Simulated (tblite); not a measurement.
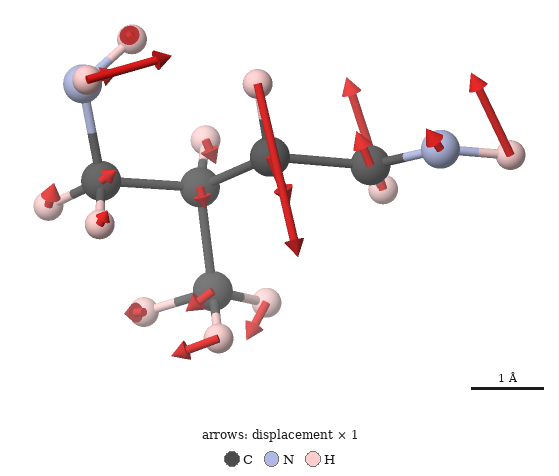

This is a relaxation of C₅H₁₁N₂ (multiplicity 2). The starting structure is drawn; red arrows show the displacements, at their true length. The two geometries are superimposed by the best rigid fit.

Style: ball-and-stick. Shown at a tilt.

Theory: GFN2-xTB geometry optimisation, gas phase in tblite 0.8.0. 

Which element moves most?

Hydrogen: up to 2.51 Å, against 0.76 Å for carbon.

What happened in the run?

The atom that moves furthest after the best rigid fit is an H atom (2.51 Å). Largest moves by element: H 2.51 Å, C 0.76 Å, N 0.54 Å. Some distances before and after: C–C 1.476 → 1.390 Å, C–C 1.511 → 1.570 Å, C–C 1.505 → 1.473 Å, C–H 1.122 → 1.092 Å. Bond angles that change, for instance: C–C–C 114.2° → 124.0°, C–C–H 108.2° → 117.6°, C–N–H 123.1° → 114.2°. Among other motions, groups turn about C–N by about 45°. After 172 geometry steps the energy has fallen by 122.8 kJ/mol.

Run time: the GFN2-xTB geometry optimisation behind this (18 atoms in its input) took 0.84 s on one thread of Arm Neoverse V2, with a peak memory of 0.18 GiB. The host was shared, so the time is rough.
